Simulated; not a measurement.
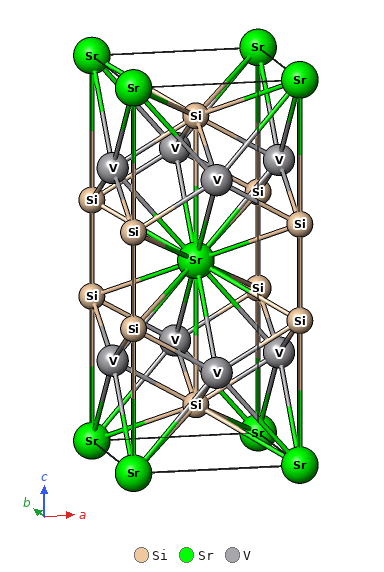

A ball-and-stick rendering, viewed slightly off an axis. The conventional unit cell is outlined; an atom on or near a face, edge or corner is repeated at each equivalent position. Cell: a = 4.31 Å, b = 4.31 Å, c = 9.87 Å, α = 90.00°, β = 90.00°, γ = 90.00°.

The structure is a generated cell, made by putting these elements into a known structure type (the compound may or may not exist in this form); no relaxation was done. The program was used for an electronic-structure calculation on it.

### Caption:

It has the composition SrV₂Si₂. It is body-centred tetragonal, space group I4/mmm (No. 139). It belongs to the family called ThCr₂Si₂ type. It has 10 atoms to the cell (2 Sr, 4 V, 4 Si). Around each Si lie five Sr, four V and one Si (about 3.3 to 3.7 Å to Sr, 2.5 Å to V, 2.5 Å to Si). The neighbours of Sr are ten Si and eight V (about 3.3 to 3.7 Å to Si, 3.3 Å to V). Not all metal-metal contacts are counted. The bonds build a three-dimensional framework.

Run with DFT, PAW plane waves, r2SCAN and these settings: E_cut = 500 eV, k-points about 0.27 Å⁻¹ apart, Gaussian smearing of 0.16 eV, collinear spins.

### Which atoms carry magnetic moments in this run, and how do they order?

The state reached is antiferromagnetic. Sizes: V 1.4 μB; net moment 0.0 μB in the run's cell of 5 atoms.

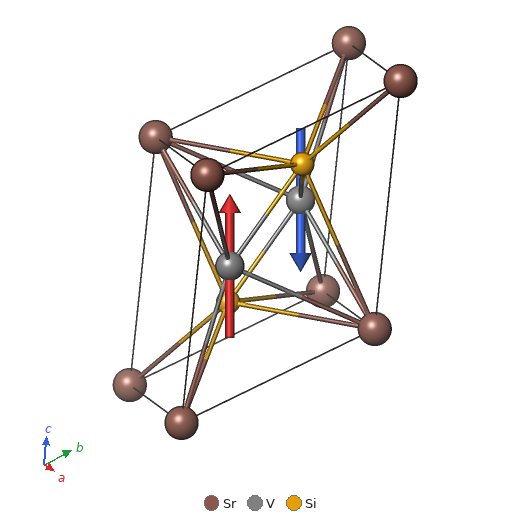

Site moments above 0.25 μB as arrows, small induced ones on non-metal atoms left out (red along the largest or up, blue against, purple across). The run's cell of 5 atoms is drawn, so axes and origin can differ from the first picture.

### Is it conducting or gapped at this level?

A metal: bands cross the Fermi level.

### How are the electrons shared out in a Bader analysis?

Sr +1.30 e; V +0.76 e; Si -1.41 e.

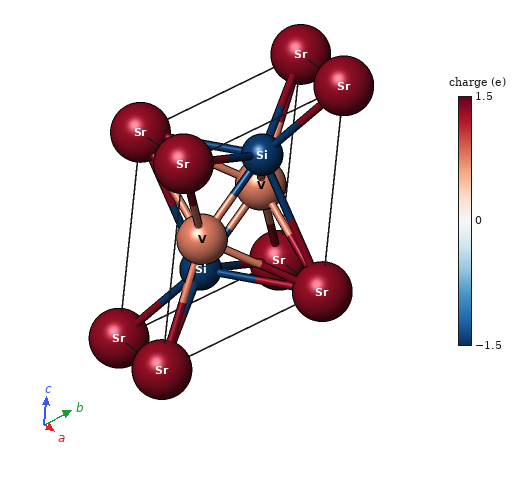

The atoms coloured by those charges. The run's cell of 5 atoms is drawn, so axes and origin can differ from the first picture.

### Is this the optimised geometry for these settings?

No. The largest force is 0.05 eV/Å, on Si. The pressure is 5.7 GPa, so the cell would expand. The stress isn't hydrostatic: its largest component is 14.4 GPa.

The run behind this (5 atoms in its input) took 7.8 min of wall time on one thread (processor not recorded). The program was a development build.
